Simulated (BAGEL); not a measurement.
# One shape, several levels: SiH2Cl2 (dichlorosilane (DCS))

We compute a comparison of 4 runs (HF/3-21G, HF/def2-SVP, B3LYP/6-31G*, RI-MP2/pcseg-1) of SiH2Cl2 (dichlorosilane (DCS)). 

The results are computed with BAGEL 1.2.2.

4 further runs of the same task are left out: 1 that didn't finish, 3 set aside as unsound or not needed.

## Step 1: Starting point

SiH2Cl2 has 5 atoms, charge 0, and is taken as a singlet. As SMILES, `Cl[SiH2]Cl`. Geometry: relaxed at PBE0-D4/def2-TZVP.

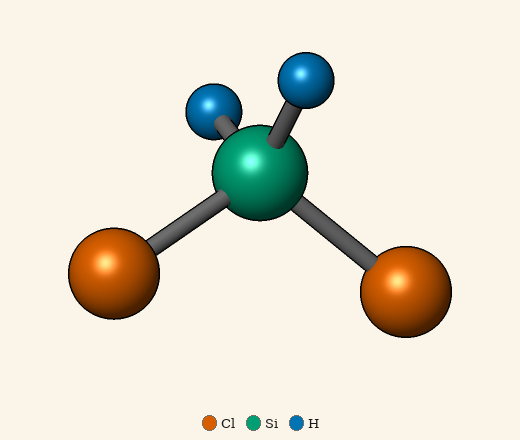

Viewed from a chosen angle; chlorine orange, silicon teal, hydrogen blue.

## Step 2: The energy at HF/3-21G (run 1)

File input.json:

```json
{ "bagel": [

{
  "title": "molecule",
  "basis": "3-21g",
  "df_basis": "qzvpp-jkfit",
  "angstrom": "true",
  "geometry": [
    { "atom": "Cl", "xyz": [   -1.036100,   -0.393400,    1.609300 ] },
    { "atom": "Si", "xyz": [    0.136800,   -0.071700,   -0.028900 ] },
    { "atom": "Cl", "xyz": [   -0.799200,    1.196800,   -1.324000 ] },
    { "atom": "H", "xyz": [    0.352000,   -1.362200,   -0.711200 ] },
    { "atom": "H", "xyz": [    1.396500,    0.556600,    0.413400 ] }
  ]
},
{ "title": "hf", "df": "false" },
{ "title": "print", "file": "orbitals.molden", "orbitals": "true" }

]}
```

Launch:

```
$ BAGEL_NUM_THREADS=1 BAGEL input.json > input.out
```

What it wrote:

```text
* using 1 threads per process

  ===============================================================
  ===============================================================

  *** Geometry ***

  { "atom" : "Cl", "xyz" : [     -1.957945,     -0.743418,      3.041136 ] },
  { "atom" : "Si", "xyz" : [      0.258515,     -0.135493,     -0.054613 ] },
  { "atom" : "Cl", "xyz" : [     -1.510269,      2.261624,     -2.501997 ] },
  { "atom" : "H", "xyz" : [      0.665184,     -2.574185,     -1.343973 ] },
  { "atom" : "H", "xyz" : [      2.639003,      1.051822,      0.781213 ] },

  Number of auxiliary basis functions:      420

  Since a DF basis is specified, we compute 2- and 3-index integrals:
    o Being stored without compression. Storage requirement is 0.006 GB

  Number of basis functions:       43
  Number of electrons      :       50

    * METHOD: MOLECULE                             0.12

  *** RHF ***

  === Nuclear Repulsion ===
   191.9634209879

      * DIIS with orbital gradients will be used.

  === RHF iteration (3-21g) ===
      0      -1200.55581036          0.02838450           0.04
      1      -1203.14876189          0.01084243           0.05
      2      -1203.21019788          0.00190238           0.04
      3      -1203.21340850          0.00053808           0.04
      4      -1203.21365342          0.00014532           0.04
      5      -1203.21367298          0.00003727           0.04
      6      -1203.21367419          0.00000824           0.04
      7      -1203.21367424          0.00000260           0.04
      8      -1203.21367425          0.00000039           0.04
      9      -1203.21367425          0.00000013           0.04
     10      -1203.21367425          0.00000003           0.04
     11      -1203.21367425          0.00000001           0.04
     12      -1203.21367425          0.00000000           0.04
    * SCF iteration converged.

    * Permanent dipole moment:
           (   -0.987629,     0.443351,     0.160706) a.u.

    * METHOD: HF                                   0.62

    * METHOD: PRINT                                0.01

  ===============================================================
```

Wall time 0.87 s (1 thread of Arm Neoverse V1, shared host).

## Step 3: The energy at HF/def2-SVP (run 2)

File input.json:

```json
{ "bagel" : [

{
  "title" : "molecule",
  "basis" : "svp",
  "df_basis" : "qzvpp-jkfit",
  "angstrom" : true,
  "geometry" : [
    { "atom" : "Cl", "xyz" : [      -1.036100,      -0.393400,       1.609300 ] },
    { "atom" : "Si", "xyz" : [       0.136800,      -0.071700,      -0.028900 ] },
    { "atom" : "Cl", "xyz" : [      -0.799200,       1.196800,      -1.324000 ] },
    { "atom" : "H", "xyz" : [       0.352000,      -1.362200,      -0.711200 ] },
    { "atom" : "H", "xyz" : [       1.396500,       0.556600,       0.413400 ] }
  ]
},

{ "title" : "hf", "df" : false },

{ "title" : "print", "file" : "orbitals.molden", "orbitals" : true }

]}
```

Launch:

```
$ BAGEL_NUM_THREADS=1 BAGEL input.json > input.out
```

What it wrote:

```text
* using 1 threads per process

  ===============================================================
  ===============================================================

  *** Geometry ***

  { "atom" : "Cl", "xyz" : [     -1.957945,     -0.743418,      3.041136 ] },
  { "atom" : "Si", "xyz" : [      0.258515,     -0.135493,     -0.054613 ] },
  { "atom" : "Cl", "xyz" : [     -1.510269,      2.261624,     -2.501997 ] },
  { "atom" : "H", "xyz" : [      0.665184,     -2.574185,     -1.343973 ] },
  { "atom" : "H", "xyz" : [      2.639003,      1.051822,      0.781213 ] },

  Number of auxiliary basis functions:      420

  Since a DF basis is specified, we compute 2- and 3-index integrals:
    o Being stored without compression. Storage requirement is 0.014 GB

  Number of basis functions:       64
  Number of electrons      :       50

    * METHOD: MOLECULE                             0.14

  *** RHF ***

  === Nuclear Repulsion ===
   191.9634209879

      * DIIS with orbital gradients will be used.

  === RHF iteration (svp) ===
      0      -1205.78098615          0.02382946           0.17
      1      -1208.73744286          0.01043776           0.17
      2      -1208.80834971          0.00231720           0.17
      3      -1208.81274392          0.00057629           0.16
      4      -1208.81303137          0.00013192           0.16
      5      -1208.81304716          0.00003047           0.16
      6      -1208.81304801          0.00001002           0.16
      7      -1208.81304810          0.00000331           0.16
      8      -1208.81304811          0.00000072           0.15
      9      -1208.81304811          0.00000018           0.15
     10      -1208.81304811          0.00000006           0.15
     11      -1208.81304811          0.00000002           0.14
     12      -1208.81304811          0.00000001           0.14
    * SCF iteration converged.

    * Permanent dipole moment:
           (   -0.535564,     0.240368,     0.087207) a.u.

    * METHOD: HF                                   2.19

    * METHOD: PRINT                                0.01

  ===============================================================
```

Run time: 2.5 s. Hardware: 1 thread of Arm Neoverse V1, shared host.

Run 3 isn't shown in full; the table further down has it.

## Step 4: Energy and forces at RI-MP2/pcseg-1 (density fitting with qzvpp-jkfit, cc-pv5z-ri for correlation) (run 4)

File mp2.json:

```json
{ "bagel" : [

{
  "title" : "molecule",
  "basis" : "pcseg-1.json",
  "df_basis" : "qzvpp-jkfit",
  "angstrom" : true,
  "geometry" : [
    { "atom" : "Cl", "xyz" : [      -1.036100,      -0.393400,       1.609300 ] },
    { "atom" : "Si", "xyz" : [       0.136800,      -0.071700,      -0.028900 ] },
    { "atom" : "Cl", "xyz" : [      -0.799200,       1.196800,      -1.324000 ] },
    { "atom" : "H", "xyz" : [       0.352000,      -1.362200,      -0.711200 ] },
    { "atom" : "H", "xyz" : [       1.396500,       0.556600,       0.413400 ] }
  ]
},

{
  "title" : "force",
  "method" : [
    { "title" : "mp2", "ncore" : 15, "aux_basis" : "cc-pv5z-ri" }
  ]
}

]}
```

The basis set pcseg-1 is read from a file made from the Basis Set Exchange's data (not shown).

Launch:

```
$ BAGEL_NUM_THREADS=1 BAGEL mp2.json > mp2.out
```

What it wrote:

```text
* using 1 threads per process

  ===============================================================
  ===============================================================

  *** Geometry ***

  { "atom" : "Cl", "xyz" : [     -1.957945,     -0.743418,      3.041136 ] },
  { "atom" : "Si", "xyz" : [      0.258515,     -0.135493,     -0.054613 ] },
  { "atom" : "Cl", "xyz" : [     -1.510269,      2.261624,     -2.501997 ] },
  { "atom" : "H", "xyz" : [      0.665184,     -2.574185,     -1.343973 ] },
  { "atom" : "H", "xyz" : [      2.639003,      1.051822,      0.781213 ] },

  Number of auxiliary basis functions:      420

  Since a DF basis is specified, we compute 2- and 3-index integrals:
    o Being stored without compression. Storage requirement is 0.014 GB

  Number of basis functions:       64
  Number of electrons      :       50

    * METHOD: MOLECULE                             0.15

  The gradients will be computed analytically.

  *** RHF ***

  === Nuclear Repulsion ===
   191.9634209879

      * DIIS with orbital gradients will be used.

  === RHF iteration (pcseg-1.json) ===
      0      -1209.03033758          0.01106422           0.04
      1      -1209.09408294          0.00455980           0.04
      2      -1209.10497780          0.00095536           0.04
      3      -1209.10556767          0.00011244           0.04
      4      -1209.10557903          0.00003674           0.04
      5      -1209.10558031          0.00000845           0.04
      6      -1209.10558038          0.00000173           0.04
      7      -1209.10558039          0.00000026           0.04
      8      -1209.10558039          0.00000008           0.04
      9      -1209.10558039          0.00000002           0.04
     10      -1209.10558039          0.00000000           0.04
    * SCF iteration converged.

    * Permanent dipole moment:
           (   -0.663812,     0.297941,     0.108082) a.u.

  === DF-MP2 calculation ===

    * freezing 15 orbitals
  Number of auxiliary basis functions:      872

  Since a DF basis is specified, we compute 2- and 3-index integrals:
    o Being stored without compression. Storage requirement is 0.029 GB

  Number of basis functions:       64
  Number of electrons      :       50

      MP2 correlation energy:   -0.3518774150

    * Permanent dipole moment: MP2 unrelaxed
           (   -0.651888,     0.292588,     0.106141) a.u.

  === Z-vector iteration ===

      0     0.00022351620541           0.01
      1     0.00005110141188           0.01
      2     0.00001163070940           0.01
      3     0.00000255639253           0.01
      4     0.00000055923024           0.01
      5     0.00000013461673           0.01
      6     0.00000002178868           0.01
      7     0.00000000324016           0.01

    * Permanent dipole moment: MP2 relaxed
           (   -0.595684,     0.267359,     0.096996) a.u.

  * Nuclear energy gradient

    o Atom   0
        x          0.0032401790
        y          0.0011509860
        z         -0.0049751330
    o Atom   1
        x         -0.0087143746
        y          0.0039281213
        z          0.0013985110
    o Atom   2
        x          0.0025332522
        y         -0.0037616311
        z          0.0040622574
    o Atom   3
        x          0.0004221212
        y         -0.0025826933
        z         -0.0013709932
    o Atom   4
        x          0.0025188222
        y          0.0012652171
        z          0.0008853579

    * METHOD: FORCE                                5.64

  ===============================================================
```

It took 6 s on 1 thread of Arm Neoverse V1, shared host.

## Step 5: The series

```
run                                                                          level  integral approximation  Cartesian functions   energy (Eh)  dipole moment (D)  HOMO energy (eV)  LUMO energy (eV)  wall time
  1                                                                       HF/3-21G                    none                   no  -1203.213674               2.78            -12.66              3.01     0.87 s
  2                                                                    HF/def2-SVP                    none                   no  -1208.813048               1.51            -12.31              4.09      2.5 s
  3           B3LYP/6-31G* (density fitting with qzvpp-jkfit, Cartesian functions)             qzvpp-jkfit                  yes  -1211.179811               1.56             -8.86             -0.14      3.6 s
  4  RI-MP2/pcseg-1 (density fitting with qzvpp-jkfit, cc-pv5z-ri for correlation)             qzvpp-jkfit                   no  -1209.457458               1.68                 –                 –        6 s
```

## Step 6: What came out

```
                                                      quantity           value
                                           run 4: total energy  -1209.45746 Eh
run 4: dipole moment (of the density that the program reports)          1.68 D
           run 4: correlation energy (15 core orbitals frozen)      -351.9 mEh
                               run 4: largest force on an atom      0.497 eV/Å
```

What this shows: The dipole moment (its size) runs from 1.51 D (HF/def2-SVP) to 2.78 D (HF/3-21G). Over runs 1, 2, 3 the HOMO–LUMO gap runs from 8.72 eV (B3LYP/6-31G*) to 16.41 eV (HF/def2-SVP). The two ends differ in method and basis. All runs together took 13 s, the longest 6 s.
